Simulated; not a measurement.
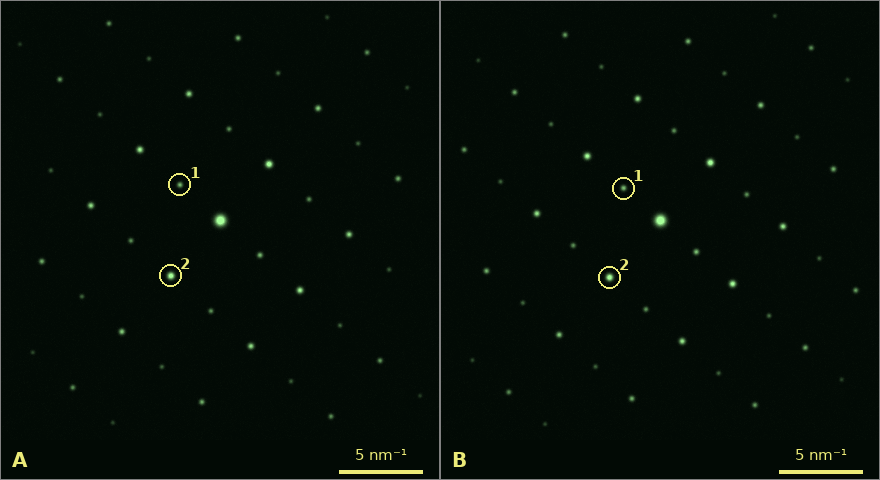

Kinematic electron diffraction patterns (200 kV, B = 0.5 Å², same scale) along [1-10] of the run's own cell, for the start and the end of one relaxation of TlRe2 with the program, DFT PBE, scalar-relativistic, plane waves, PAW. k mesh 12×12×14. The start is a generated model structure, and the relaxation ends in the nearest stationary point of its symmetry, not necessarily the ground state. Spot 1 is 0 0 -1 and spot 2 is 1 1 0 in both.

Start structure:

```
Tl Re
1.0
     4.34555    0.00000    0.00000
    -2.17278    3.76336    0.00000
     0.00000    0.00000    3.43070
Tl Re
1 2
Direct
  0.00000 0.00000 0.00000
  0.33333 0.66667 0.50000
  0.66667 0.33333 0.50000
```

Which pattern belongs to the start structure, and which to the relaxed one?

Answer. B is the start: its cell gives d(1) = 3.431 Å, d(2) = 2.173 Å and an angle of 90.0°. A is the relaxed structure, with d(1) = 3.115 Å (-9.2 %), d(2) = 2.232 Å (+2.7 %) and 90.0°.

What did the relaxation do to the structure and the energy?

Answer. The volume changed by -4.1 % to 17.93 Å³ an atom; the fractional coordinates hardly changed; the space group stayed P6/mmm (No. 191); the free energy fell by 70 meV an atom. Relaxed cell: a = 4.465 Å, b = 4.465 Å, c = 3.115 Å, α = 90.00°, β = 90.00°, γ = 120.00°.

Run time: the PBE cell relaxation behind this (3 atoms in its input) took 42 s on one thread of Intel Xeon 6975P-C (Granite Rapids), with a peak memory of 0.53 GiB. Command: `dft run input.yaml --threads 1 --pin off --max-ram 2560MiB --backend cpu --events-out ev --progress --plain --runs-dir out`. The host was shared, so the time is rough. The program was a development build.
